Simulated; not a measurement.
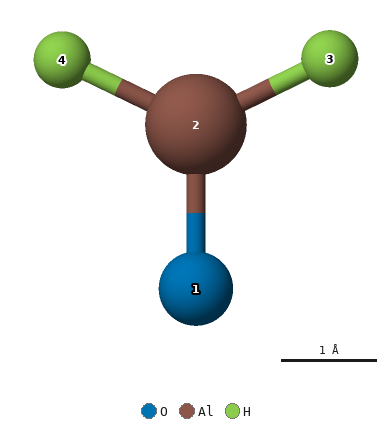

Figure 1. The starting structure (ball-and-stick view, seen at a tilt; atoms are numbered from 1 in the order of the input). Sticks mark near contacts.

# Geometry relaxation, with input and output: AlH2O (charge −1)

- system: AlH2O, charge −1
- method: B3LYP/def2-SVP, RKS

The geometry comes from this level: PBE0-D4/def2-TZVP. Figures and captions count atoms from 1; the log counts them from 0 in places.

**Input file**
```yaml
crystal:
  periodic: [false, false, false]
  atoms:
    - {symbol: O, position_ang: [0.062600, -0.856300, 1.401400]}
    - {symbol: Al, position_ang: [0.011300, 0.029900, -0.080400]}
    - {symbol: H, position_ang: [-1.149600, -0.360800, -1.076000]}
    - {symbol: H, position_ang: [1.131100, 1.126800, -0.265300]}
basis:
  gaussian:
    orbitals: def2-SVP
total_charge: -1
magnetization:
  spin_polarized: false
hamiltonian:
  xc: {name: B3LYP}
relax: {}
```

Run on 1 thread of Arm Neoverse V2, 128 GiB of memory available, shared host.

Launch command:
```bash
dft run input.yaml --threads 1 --pin off --max-ram 3480MiB --events-out events.jsonl --progress --plain --runs-dir runs
```

**The program's output**
```
The last accepted step is kept in runs//last_step.txt (removed where the run ends without a failure and the disk answers)
Functional definition: B3LYP
  name "B3LYP"
  parameter a0 = 0.2
  parameter ax = 0.72
  parameter ac = 0.81
  exchange = (1 - a0 - ax)*slater_x + ax*b88_x + a0*exact_x
  correlation = (1 - ac)*vwn_rpa_c + ac*lyp_c
415 factors; integrals over basis functions are off by at most 3.1e-4 eV
mean field evaluation 1: about -8673.4479 eV, gradient 9.5e0 eV
mean field evaluation 2: about -8673.7172 eV, gradient 5.8e0 eV
mean field evaluation 4: about -8673.8069 eV, gradient 7.9e-1 eV
mean field evaluation 8: about -8673.8095 eV, gradient 6.8e-3 eV
mean field -8673.80951717 eV, -318.7566204369 hartree, gradient 2.0e-5 eV, S^2 0.000000; 0 other end points of the search recorded, 0 dependent functions left out
the calculation of the forces begins
reference -8673.80972086 eV, -318.7566279223 hartree; 12, 12 occupied and 30, 30 virtual orbitals, 415 factors
relax step   1: F+E_penalty+E_count = -8673.80951717 eV  Δ(F+E_penalty+E_count) = +0.000e0 eV  max|allowed force component| = 3.314e0 eV/Å  Δτ_max = 0.0000 Å  (21 SCF iters, accepted)
these checks for a lower state are left out or cut short: starts, cluster_reference, orbital_swaps, neighbouring_geometries, increment
415 factors; integrals over basis functions are off by at most 3.3e-4 eV
mean field evaluation 16: about -8674.0903 eV, gradient 2.8e-3 eV
mean field -8674.09029727 eV, -318.7669389150 hartree, gradient 1.3e-5 eV, S^2 0.000000; 0 other end points of the search recorded, 0 dependent functions left out
the calculation of the forces begins
reference -8674.09050609 eV, -318.7669465890 hartree; 12, 12 occupied and 30, 30 virtual orbitals, 415 factors
relax step   2: F+E_penalty+E_count = -8674.09029727 eV  Δ(F+E_penalty+E_count) = -2.808e-1 eV  max|allowed force component| = 1.228e0 eV/Å  Δτ_max = 0.1561 Å  (26 SCF iters, accepted)
these checks for a lower state are left out or cut short: starts, cluster_reference, orbital_swaps, neighbouring_geometries, increment
415 factors; integrals over basis functions are off by at most 3.5e-4 eV
mean field -8674.12107676 eV, -318.7680700406 hartree, gradient 4.3e-5 eV, S^2 0.000000; 0 other end points of the search recorded, 0 dependent functions left out
the calculation of the forces begins
reference -8674.12128590 eV, -318.7680777261 hartree; 12, 12 occupied and 30, 30 virtual orbitals, 415 factors
relax step   3: F+E_penalty+E_count = -8674.12107676 eV  Δ(F+E_penalty+E_count) = -3.078e-2 eV  max|allowed force component| = 9.577e-2 eV/Å  Δτ_max = 0.0450 Å  (22 SCF iters, accepted)
these checks for a lower state are left out or cut short: starts, cluster_reference, orbital_swaps, neighbouring_geometries, increment
415 factors; integrals over basis functions are off by at most 3.5e-4 eV
mean field -8674.12254208 eV, -318.7681238899 hartree, gradient 2.0e-5 eV, S^2 0.000000; 0 other end points of the search recorded, 0 dependent functions left out
the calculation of the forces begins
reference -8674.12275152 eV, -318.7681315866 hartree; 12, 12 occupied and 30, 30 virtual orbitals, 415 factors
relax step   4: F+E_penalty+E_count = -8674.12254208 eV  Δ(F+E_penalty+E_count) = -1.465e-3 eV  max|allowed force component| = 9.473e-3 eV/Å  Δτ_max = 0.0096 Å  (22 SCF iters, accepted)
415 factors; integrals over basis functions are off by at most 3.5e-4 eV
mean field evaluation 32: about -8673.7405 eV, gradient 9.7e0 eV
```

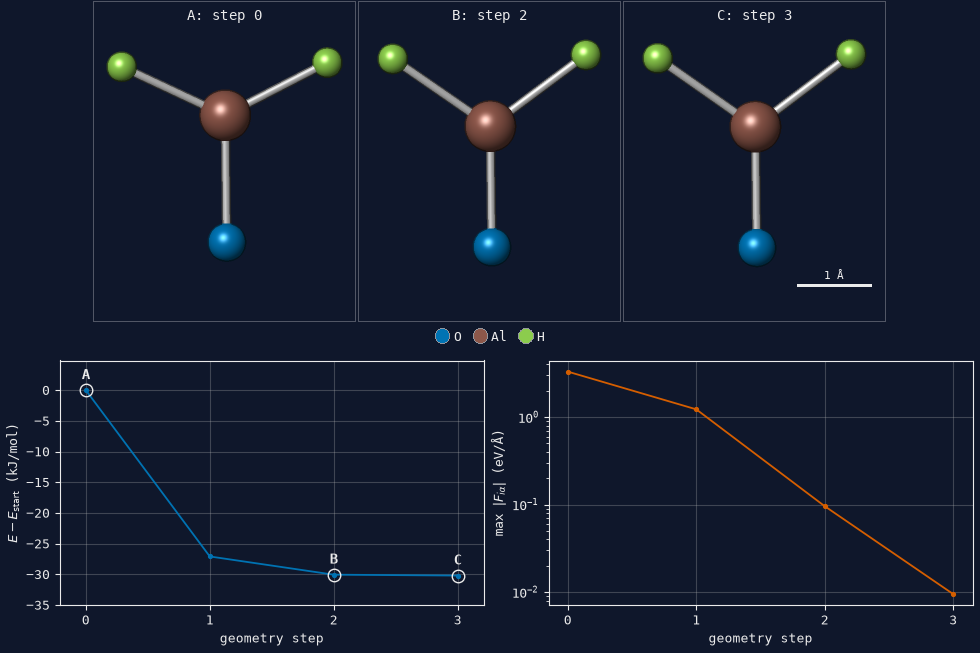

Figure 2. Frames of the relaxation (ball-and-stick view, seen at a tilt) above the curves, on which the letters mark them (the first geometry is step 0 here and step 1 in the log).

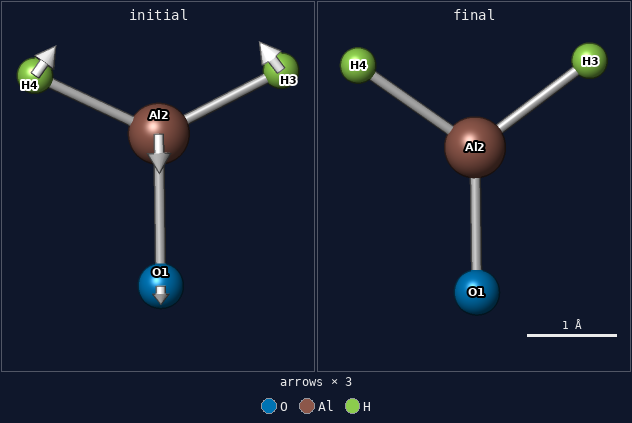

Figure 3. Before (left) and after (right) the relaxation, at one scale (ball-and-stick view, seen at a tilt). The white arrows give the displacements, magnified 3 times. The largest move after the best rigid fit is that of Al2, 0.15 Å. By element the largest moves are Al 0.15 Å, H 0.14 Å, O 0.07 Å. Among the contacts that change: O1–Al2 1.727 → 1.647 Å, Al2–H3 1.578 → 1.643 Å. Among the angles that change: H3–Al2–H4 128.3° → 108.8°, O1–Al2–H3 115.8° → 125.6°. After 3 geometry steps the energy has fallen by 30.2 kJ/mol. Largest force component: 3.3 eV/Å at the start, 0.0095 eV/Å at the end. (Atoms are counted from 1 in the order of the input.)

```
mean field -8674.12254208 eV, -318.7681238899 hartree, gradient 2.0e-5 eV, S^2 0.000000; 1 other end points of the search recorded, 0 dependent functions left out
the calculation of the forces begins
reference -8674.12275152 eV, -318.7681315866 hartree; 12, 12 occupied and 30, 30 virtual orbitals, 415 factors
Total energy: -8674.12275152 eV, -318.7681315866 hartree
Atom 0 at     0.064469    -0.893955     1.465226 Å, force     0.002293    -0.001169    -0.004258 eV/Å
Atom 1 at     0.016727    -0.050426     0.051662 Å, force    -0.006292     0.004442     0.009473 eV/Å
Atom 2 at    -1.085307    -0.257502    -1.149782 Å, force    -0.000589    -0.003322    -0.003532 eV/Å
Atom 3 at     1.059511     1.141483    -0.387405 Å, force     0.004588     0.000049    -0.001683 eV/Å
Dipole moment:    -0.004667     0.099627    -0.169673 e Å
```

**Trajectory as extended XYZ (Å, eV, eV/Å), 4 frames, from step=1 to step=4**
```
4
Properties=species:S:1:pos:R:3:forces:R:3 step=1 energy=-8673.80952
O     0.0626   -0.8563    1.4014   -0.0623   1.0791  -1.8047
Al    0.0113    0.0299   -0.0804    0.1139  -1.9824   3.3143
H    -1.1496   -0.3608   -1.0760   -0.2615   0.2978  -0.8384
H     1.1311    1.1268   -0.2653    0.2100   0.6055  -0.6712
4
Properties=species:S:1:pos:R:3:forces:R:3 step=2 energy=-8674.09030
O     0.0659   -0.9125    1.4953   -0.0429   0.7344  -1.2275
Al    0.0156   -0.0454    0.0458    0.0404  -0.6925   1.1566
H    -1.0819   -0.2484   -1.1606   -0.0024  -0.0234   0.0343
H     1.0558    1.1459   -0.4007    0.0048  -0.0186   0.0366
4
Properties=species:S:1:pos:R:3:forces:R:3 step=3 energy=-8674.12108
O     0.0648   -0.8897    1.4566    0.0017  -0.0548   0.0958
Al    0.0150   -0.0451    0.0466    0.0059  -0.0331   0.0439
H    -1.0841   -0.2620   -1.1428   -0.0584   0.0083  -0.0892
H     1.0597    1.1363   -0.3807    0.0508   0.0795  -0.0505
4
Properties=species:S:1:pos:R:3:forces:R:3 step=4 energy=-8674.12254
O     0.0645   -0.8940    1.4652    0.0023  -0.0012  -0.0043
Al    0.0167   -0.0504    0.0517   -0.0063   0.0044   0.0095
H    -1.0853   -0.2575   -1.1498   -0.0006  -0.0033  -0.0035
H     1.0595    1.1415   -0.3874    0.0046   0.0000  -0.0017
```

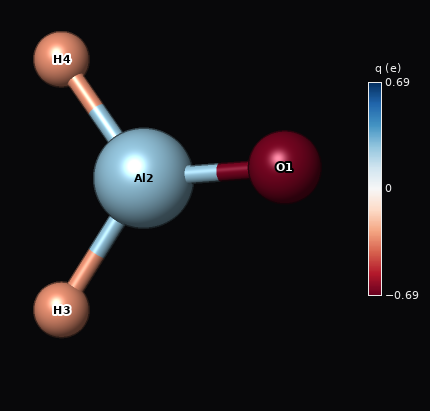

Figure 4. Mulliken charges, as the colour of each atom (ball-and-stick view, seen at a tilt; atoms are numbered from 1 in the order of the input). By element: O −0.65, Al +0.27 and H −0.31 e.

**Summary**

```json
{"quantity": "outcome", "value": "converged"}
{"quantity": "total energy", "value": "−318.768132 hartree"}
{"quantity": "basis functions", "value": "42"}
{"quantity": "largest force", "value": "0.012 eV/Å"}
{"quantity": "SCF solution under orbital rotations", "value": "stable"}
{"quantity": "wall time", "value": "3.6 s"}
{"quantity": "peak memory", "value": "0.098 GiB"}
```
